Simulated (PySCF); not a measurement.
**C$_{3}$H$_{8}$Se: excited-state calculation**

System: C$_{3}$H$_{8}$Se.
Method: TDDFT LC-wPBE/def2-SVPD, vertical, gas phase, core orbitals frozen in the response (PySCF 2.14.0).

The geometry comes from this level: GFN2-xTB. It belongs to a series of runs on one base structure; here: LC-wPBE/def2-SVPD; 6 states; grid level 3.

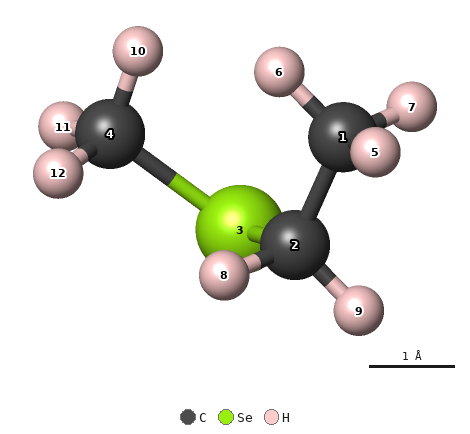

Figure 1. The input geometry (ball-and-stick view, seen at a tilt; atoms are numbered from 1 in the order of the input). Bond lengths as drawn: C–C 1.52 Å, C–H 1.09 Å and C–Se 1.95 to 1.97 Å.

Input file
```
{"job": {"kind": "uv", "xc": "LC-wPBE", "basis": "def2-SVPD", "nstates": 6, "ntriplets": 2, "tda": false, "grid": 3}, "charge": 0, "multiplicity": 1}
C     -1.503578    -0.367145     0.387876
C     -0.727974     0.920524     0.196361
Se     0.679778     0.790127    -1.182057
C      1.898769    -0.402542    -0.227547
H     -2.291781    -0.217242     1.123968
H     -0.854986    -1.165417     0.742151
H     -1.959637    -0.681450    -0.548427
H     -0.235603     1.235159     1.118677
H     -1.381469     1.723760    -0.147064
H      1.450681    -1.387910    -0.128776
H      2.809219    -0.470164    -0.816458
H      2.117779     0.021614     0.749427
```

The first line tells a small driver script what to run in PySCF; the rest is the geometry in Å.

Hardware: 1 CPU thread, shared host.

Launched with:
```bash
OMP_NUM_THREADS=1 python <driver script> task.json out
```

Output
```
coarse grid: 42648 points
cycle   1  E = -2519.8920488011  dE = -6.733e-01  |g| = 2.639e-01  |ddm| = 3.942e+00
cycle   2  E = -2519.9102267192  dE = -1.818e-02  |g| = 1.384e-01  |ddm| = 5.705e-01
cycle   3  E = -2519.9144335540  dE = -4.207e-03  |g| = 3.316e-02  |ddm| = 2.237e-01
cycle   4  E = -2519.9148233013  dE = -3.897e-04  |g| = 1.354e-02  |ddm| = 6.644e-02
cycle   5  E = -2519.9148728007  dE = -4.950e-05  |g| = 2.979e-03  |ddm| = 2.566e-02
cycle   6  E = -2519.9148761414  dE = -3.341e-06  |g| = 1.046e-03  |ddm| = 8.332e-03
final grid: 141248 points
cycle   7  E = -2519.9148208067  dE = -4.868e-07  |g| = 7.608e-04  |ddm| = 4.524e-03
cycle   8  E = -2519.9148209129  dE = -1.062e-07  |g| = 5.798e-04  |ddm| = 1.595e-03
cycle   9  E = -2519.9148209603  dE = -4.740e-08  |g| = 6.948e-05  |ddm| = 6.011e-04
cycle  10  E = -2519.9148209637  dE = -3.422e-09  |g| = 3.166e-05  |ddm| = 3.339e-04
cycle  11  E = -2519.9148209641  dE = -4.238e-10  |g| = 6.699e-06  |ddm| = 8.692e-05
```

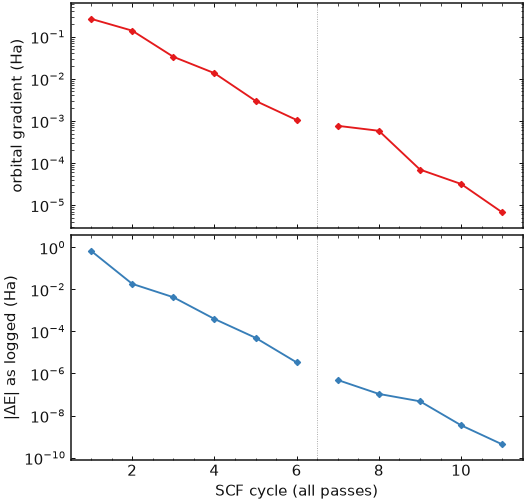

Figure 2. Convergence of the self-consistent field: orbital gradient and size of the energy change against the SCF cycle. The dotted line marks the change from a coarse to the final integration grid. The first 6 cycles use a coarse grid, the final grid takes over at cycle 7, and the field converges after 11 cycles in all.

```
converged SCF energy = -2519.9148209641

Static polarisability (au): isotropic 65.347, principal 56.740 64.276 75.026

Singlet excitations
state   eV       nm        f      main configurations
  1   4.9338    251.3   0.00010   H->L 0.58, H->L+4 0.20, H->L+5 0.10
  2   6.0239    205.8   0.01969   H->L+1 0.58, H->L+6 0.20, H->L+2 0.10
  3   6.5520    189.2   0.06166   H->L+2 0.73, H->L+4 0.10
  4   7.1343    173.8   0.04727   H->L+3 0.80
  5   7.3943    167.7   0.00515   H->L+5 0.32, H->L 0.24, H->L+4 0.14
  6   7.4894    165.5   0.00731   H->L+6 0.34, H->L+1 0.21, H->L+3 0.15

Triplet excitations (Tamm-Dancoff, eV): 4.4029 5.2706
```

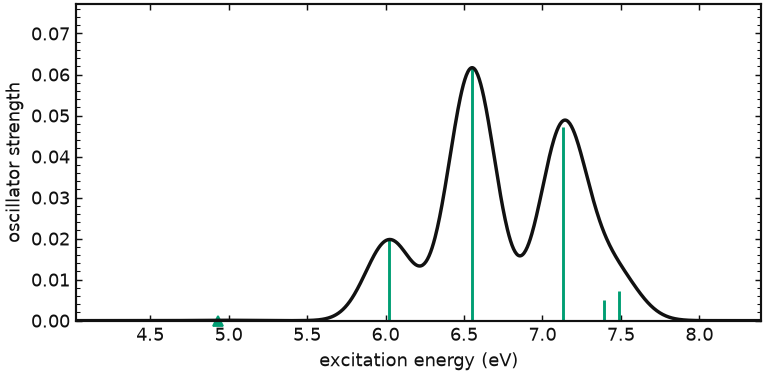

Figure 3. Computed excitations as sticks (degenerate states added up, dark ones marked on the axis), with a Gaussian envelope of 0.35 eV full width at half maximum, scaled to the tallest. Of the 6 states the lowest lies at 4.93 eV (f = 0.000); the strongest line is at 6.55 eV, or 189 nm (f = 0.062).

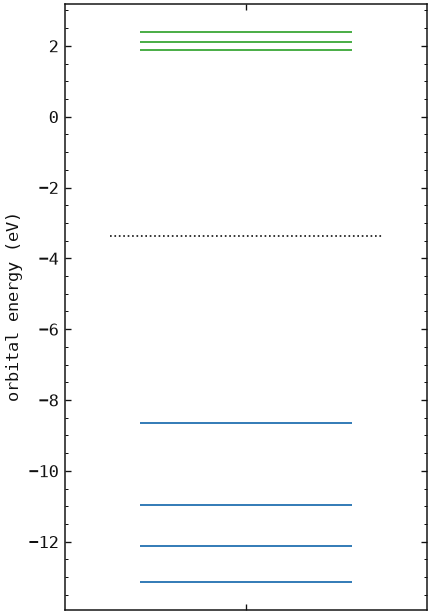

Figure 4. Orbital energies near the frontier; the dotted line parts filled from empty levels, and levels within 0.02 eV of each other stand side by side. Highest filled −8.65 eV, lowest empty 1.88 eV, 10.53 eV apart.

Summary

| quantity | value |
| --- | --- |
| outcome | converged |
| total energy | −2519.914821 hartree |
| HOMO | −8.65 eV |
| LUMO | 1.88 eV |
| dipole moment | 1.70 D |
| mean polarisability | 65.35 a.u. |
| lowest singlet excitation | 4.93 eV |
| wall time | 25 s |
| peak memory | 0.73 GiB |

Settings chosen away from the usual ones: LC-wPBE/def2-SVPD; 6 states; grid level 3. Spin–orbit coupling is left out, which matters for the heavy atoms.

Hardware: one thread of Arm Neoverse V1. The machine was shared with other jobs.
